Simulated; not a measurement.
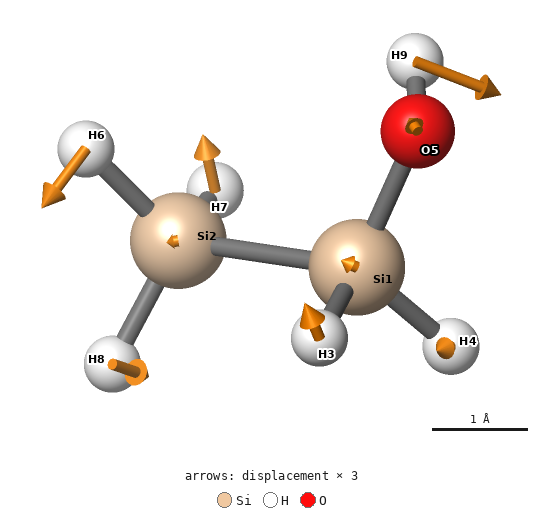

A relaxation of Si$_{2}$H$_{6}$O. The starting structure is drawn; orange arrows show the displacements, magnified 3 times. The two geometries are superimposed by the best rigid fit.

The picture is a ball-and-stick view, seen at a tilt.

Level of theory: RKS PBE0-D4/def2-TZVP.

Input file:
```yaml
crystal:
  periodic: [false, false, false]
  atoms:
    - {symbol: Si, position_ang: [-1.274109, -0.710942, -0.817264]}
    - {symbol: Si, position_ang: [0.491526, -1.338616, 0.602870]}
    - {symbol: H, position_ang: [-1.381703, -1.685393, -1.933455]}
    - {symbol: H, position_ang: [-2.537809, -0.779500, -0.026243]}
    - {symbol: O, position_ang: [-1.046679, 0.770861, -1.492389]}
    - {symbol: H, position_ang: [1.815660, -1.132716, -0.049533]}
    - {symbol: H, position_ang: [0.488558, -0.534344, 1.860261]}
    - {symbol: H, position_ang: [0.372438, -2.772181, 0.986981]}
    - {symbol: H, position_ang: [-0.606593, 1.439107, -0.949001]}
basis:
  gaussian: {orbitals: def2-TZVP}
hamiltonian: {xc: pbe0, dispersion: d4}
relax: {f_tol: 0.005, max_steps: 200}
```

Command:
```bash
dft run in.yaml --threads 4 --pin off --events-out ev --progress --plain --max-ram 9574MiB
```

Question: Describe the change and its energy.

Answer: After 9 accepted moves (11 points after the start) the energy has fallen by 0.45 kcal/mol. The largest force component goes from 0.57 to 0.00049 eV/Å. The line search rejected the trial steps at points 7, 9 of the run, counted from 0. The forces were under the threshold at step 6 (counted from 0), but the run went on from there. The atom that moves furthest after the best rigid fit is H9 (0.35 Å). By element the largest moves are H 0.35 Å, O 0.07 Å, Si 0.06 Å. Near-neighbour distances that change, for instance: Si1–O5 1.644 → 1.654 Å, O5–H9 0.967 → 0.958 Å. Among other motions, groups turn about Si1–O5 by about 25°. The run took 17 s on 4 threads of Arm Neoverse V1 (shared host).
